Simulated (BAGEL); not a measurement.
# CH3ClFSc (SMILES [CH3][Sc]([F])[Cl]) at HF/STO-3G (density fitting with qzvpp-jkfit)

Aim: the vertical singlet–triplet gap of CH3ClFSc at HF/STO-3G (density fitting with qzvpp-jkfit), from 2 runs. 

The results are computed with BAGEL 1.2.2.

## 1. The system as given

The species is CH3ClFSc (7 atoms), meant as a singlet with charge 0. SMILES: `[CH3][Sc]([F])[Cl]`. The coordinates come from a PBE0-D4/def2-TZVP relaxation.

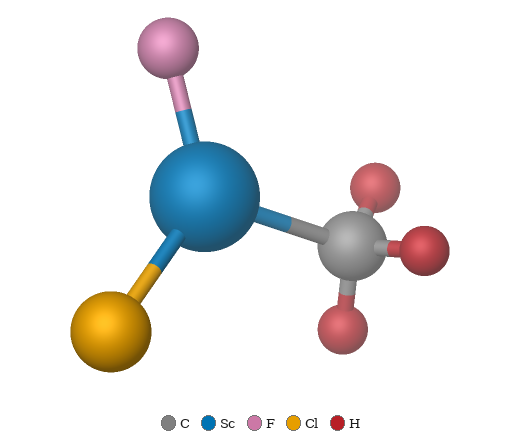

The structure, seen from a chosen angle (carbon grey, scandium blue, fluorine pink, chlorine amber, hydrogen red).

## 2. A single-point energy at HF/STO-3G (density fitting with qzvpp-jkfit)

hf.json

```json
{ "bagel": [

{
  "title": "molecule",
  "basis": "sto-3g",
  "df_basis": "qzvpp-jkfit",
  "angstrom": true,
  "geometry": [
    { "atom": "C", "xyz": [   -0.206500,    1.000200,    0.007200 ] },
    { "atom": "Sc", "xyz": [    0.315100,   -1.090300,    0.091600 ] },
    { "atom": "F", "xyz": [    1.825500,   -1.496300,    1.043000 ] },
    { "atom": "Cl", "xyz": [   -1.014200,   -2.587900,   -1.054900 ] },
    { "atom": "H", "xyz": [   -1.294500,    1.140800,    0.028700 ] },
    { "atom": "H", "xyz": [    0.229300,    1.591600,    0.820000 ] },
    { "atom": "H", "xyz": [    0.145300,    1.441900,   -0.935700 ] }
  ]
},
{ "title": "hf" },
{ "title": "print", "file": "orbitals.molden", "orbitals": true }

]}
```

The run is started by

```sh
$ BAGEL_NUM_THREADS=1 BAGEL hf.json > hf.out
```

Output:

```text
* using 1 threads per process

  ===============================================================
  ===============================================================

  *** Geometry ***

  { "atom" : "C", "xyz" : [     -0.390228,      1.890104,      0.013606 ] },
  { "atom" : "Sc", "xyz" : [      0.595453,     -2.060368,      0.173099 ] },
  { "atom" : "F", "xyz" : [      3.449695,     -2.827597,      1.970984 ] },
  { "atom" : "Cl", "xyz" : [     -1.916560,     -4.890422,     -1.993472 ] },
  { "atom" : "H", "xyz" : [     -2.446250,      2.155800,      0.054235 ] },
  { "atom" : "H", "xyz" : [      0.433314,      3.007688,      1.549575 ] },
  { "atom" : "H", "xyz" : [      0.274577,      2.724796,     -1.768217 ] },

  Number of auxiliary basis functions:      598

  Since a DF basis is specified, we compute 2- and 3-index integrals:
    o Being stored without compression. Storage requirement is 0.008 GB

  Number of basis functions:       40
  Number of electrons      :       56

    * METHOD: MOLECULE                             0.40

  *** RHF ***

  === Nuclear Repulsion ===
   243.6247078629

      * DIIS with orbital gradients will be used.

  === RHF iteration (sto-3g) ===
      0      -1344.06566888          0.01201121           0.08
      1      -1344.15231375          0.00559857           0.06
      2      -1344.16564518          0.00103523           0.06
      3      -1344.16683199          0.00028990           0.06
      4      -1344.16693290          0.00008631           0.06
      5      -1344.16694126          0.00001322           0.07
      6      -1344.16694142          0.00000416           0.07
      7      -1344.16694143          0.00000124           0.07
      8      -1344.16694144          0.00000031           0.07
      9      -1344.16694144          0.00000011           0.07
     10      -1344.16694144          0.00000004           0.07
     11      -1344.16694144          0.00000001           0.07
     12      -1344.16694144          0.00000000           0.07
    * SCF iteration converged.

    * Permanent dipole moment:
           (   -0.335847,    -0.282960,    -0.315265) a.u.

    * METHOD: HF                                   1.09

    * METHOD: PRINT                                0.01

  ===============================================================
```

It took 3.6 s on 1 thread of Intel Xeon Platinum 8488C (Sapphire Rapids), shared host; peak memory 0.089 GiB.

## 3. The triplet

calc.json

```json
{ "bagel": [

{
  "title": "molecule",
  "basis": "sto-3g",
  "df_basis": "qzvpp-jkfit",
  "angstrom": true,
  "geometry": [
    { "atom": "C", "xyz": [      -0.206500,       1.000200,       0.007200 ] },
    { "atom": "Sc", "xyz": [       0.315100,      -1.090300,       0.091600 ] },
    { "atom": "F", "xyz": [       1.825500,      -1.496300,       1.043000 ] },
    { "atom": "Cl", "xyz": [      -1.014200,      -2.587900,      -1.054900 ] },
    { "atom": "H", "xyz": [      -1.294500,       1.140800,       0.028700 ] },
    { "atom": "H", "xyz": [       0.229300,       1.591600,       0.820000 ] },
    { "atom": "H", "xyz": [       0.145300,       1.441900,      -0.935700 ] }
  ]
},

{
  "title": "uhf",
  "nopen": 2
},

{
  "title": "print",
  "file": "orbitals.molden",
  "orbitals": true
}

]}
```

The run is started by

```sh
$ BAGEL_NUM_THREADS=1 BAGEL calc.json > calc.out
```

Output:

```text
* using 1 threads per process

  ===============================================================
  ===============================================================

  *** Geometry ***

  { "atom" : "C", "xyz" : [     -0.390228,      1.890104,      0.013606 ] },
  { "atom" : "Sc", "xyz" : [      0.595453,     -2.060368,      0.173099 ] },
  { "atom" : "F", "xyz" : [      3.449695,     -2.827597,      1.970984 ] },
  { "atom" : "Cl", "xyz" : [     -1.916560,     -4.890422,     -1.993472 ] },
  { "atom" : "H", "xyz" : [     -2.446250,      2.155800,      0.054235 ] },
  { "atom" : "H", "xyz" : [      0.433314,      3.007688,      1.549575 ] },
  { "atom" : "H", "xyz" : [      0.274577,      2.724796,     -1.768217 ] },

  Number of auxiliary basis functions:      598

  Since a DF basis is specified, we compute 2- and 3-index integrals:
    o Being stored without compression. Storage requirement is 0.008 GB

  Number of basis functions:       40
  Number of electrons      :       56

    * METHOD: MOLECULE                             0.34

  *** Open-shell HF ***

  === Nuclear Repulsion ===
   243.6247078629

      * DIIS with orbital gradients will be used.

  === UHF iteration (sto-3g) ===
      0      -1343.87563763          0.02594142           0.11
      1      -1343.97907446          0.01293014           0.09
      2      -1343.99762053          0.00541334           0.12
      3      -1344.00171147          0.00111359           0.13
      4      -1344.00259705          0.00021867           0.13
      5      -1344.00267756          0.00010003           0.14
      6      -1344.00271169          0.00005812           0.14
      7      -1344.00272197          0.00003682           0.14
      8      -1344.00272490          0.00001610           0.12
      9      -1344.00272546          0.00000919           0.14
     10      -1344.00272599          0.00000363           0.16
     11      -1344.00272606          0.00000144           0.17
     12      -1344.00272607          0.00000048           0.10
     13      -1344.00272607          0.00000022           0.13
     14      -1344.00272607          0.00000014           0.13
     15      -1344.00272607          0.00000008           0.13
     16      -1344.00272607          0.00000005           0.10
     17      -1344.00272607          0.00000003           0.09
     18      -1344.00272607          0.00000001           0.09
     19      -1344.00272607          0.00000000           0.09
    * SCF iteration converged.

    * S^2 (UHF) is 2.0130

    * Permanent dipole moment:
           (    0.167323,    -2.799717,    -0.081626) a.u.

    * METHOD: UHF                                  2.63

    * METHOD: PRINT                                0.00

  ===============================================================
```

Run time: 4.2 s. Hardware: 1 thread of Intel Xeon Platinum 8488C (Sapphire Rapids), shared host; peak memory 0.09 GiB.

## 4. Results

Level: HF/STO-3G (density fitting with qzvpp-jkfit).

| quantity | value |
| --- | --- |
| singlet: total energy | -1344.16694 Eh |
| singlet: dipole moment | 1.37 D |
| singlet: HOMO energy | -9.03 eV |
| singlet: LUMO energy | 3.55 eV |
| singlet: HOMO–LUMO gap | 12.57 eV |
| triplet: total energy | -1344.00273 Eh |
| triplet: dipole moment | 7.13 D |
| triplet: ⟨S²⟩ | 2.013 |
| vertical energy of the triplet above the singlet | 4.469 eV |

**Reading.** At this shape the triplet lies 4.47 eV (431 kJ/mol) above the singlet. In a minimal basis such a difference can be off by several eV, whatever the method.
